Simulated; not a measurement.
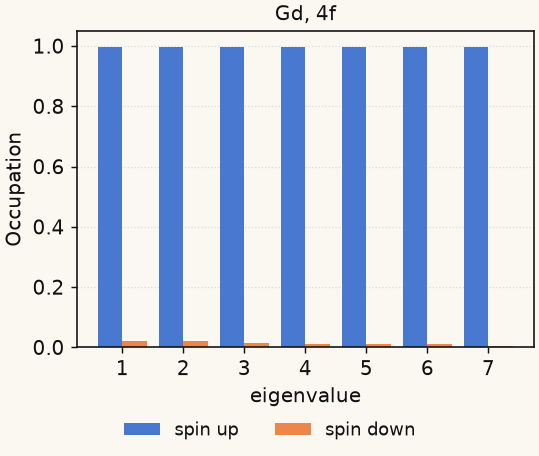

Eigenvalues of the local occupation matrix of the f shell (Löwdin-orthogonalised atomic projectors).

System: GdB₂, space group P6/mmm (No. 191), 3 atoms in the cell; a = 3.43 Å, b = 3.43 Å, c = 3.71 Å, α = 90.00°, β = 90.00°, γ = 120.00°.

DFT PBE, scalar-relativistic, plane waves, PAW, spin-polarised, 6×6×6 k mesh, 420 eV cutoff, Gaussian smearing of 0.1 eV.

**How many states of the shell are filled, counting eigenvalues over 0.6?**

Counting eigenvalues over 0.6 as filled, Gd has 7 filled f states (f⁷), 7 up and 0 down; the eigenvalues sum to 7.1.

The run may have settled in a state above the lowest, so this need not be the ground state. The k mesh is coarse for this system. Spin-orbit coupling is left out, which matters for Gd. Open shells can settle in several states, and this one need not be the lowest.

The PBE single point behind this (3 atoms in its input) took 0.6 s on 8 threads of Intel Xeon 6975P-C (Granite Rapids), with a peak memory of 0.41 GiB. The host was shared with other jobs. The program was a development build.
